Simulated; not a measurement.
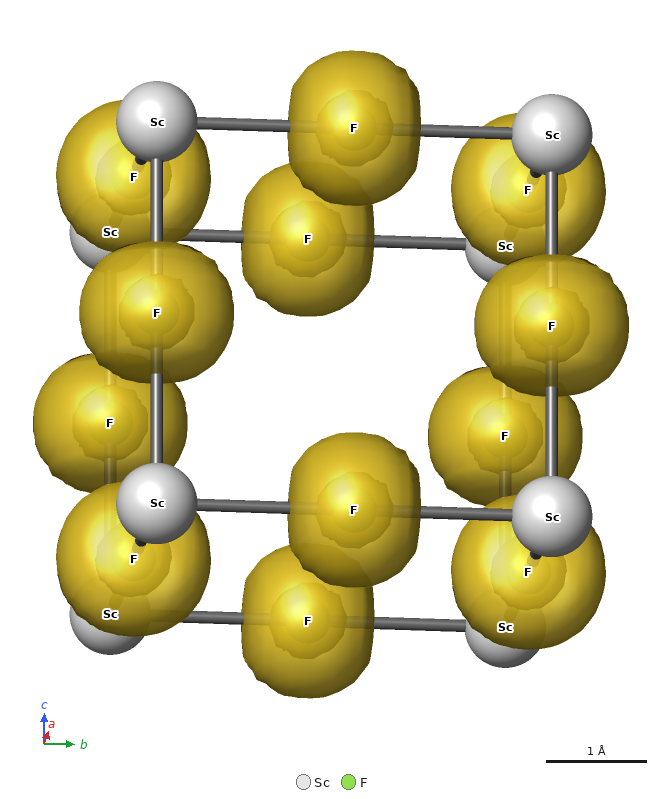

ScF$_{3}$. Isosurface of the electron localisation function at 0.75 (yellow), seen at an oblique angle. Core shells and regions of very low density are left out. Sticks mark near contacts.

Space group Pm-3m; started from the ReO3 prototype.

Theory: DFT r2SCAN, scalar-relativistic, plane waves, PAW.

Core electrons are frozen (PAW), and the valence fields are smoothed inside the atomic spheres.

> Describe the localisation domains.

The ELF exceeds this value in three regions wrapped around F (the valence shell of each), counted in one cell of 4 atoms. Any copies at cell faces, edges or corners count once. Along the contacts the grid gives the following. Sc–F (2.01 Å): the ELF peaks at about 0.80 in the valence shell of F, 0.6 Å from its nucleus, and drops to about 0.10 between the two atoms (no shared electron pair shows on this line).

> Metal or insulator at this level of theory?

It is gapped, with a Kohn–Sham gap of 7.1 eV on the k-point mesh (the band edges may lie off the mesh, which would make the gap smaller).

Cost: the r2SCAN single point behind this (4 atoms in its input) took 3.4 s (wall time) on 4 threads of Arm Neoverse V2, with a peak memory of 0.48 GiB. The command was `dft run input.yaml --threads 4 --pin off --max-ram 9216MiB --backend cpu --events-out ev --progress --plain --runs-dir out`. The host was shared, so the time is rough. The program was a development build.
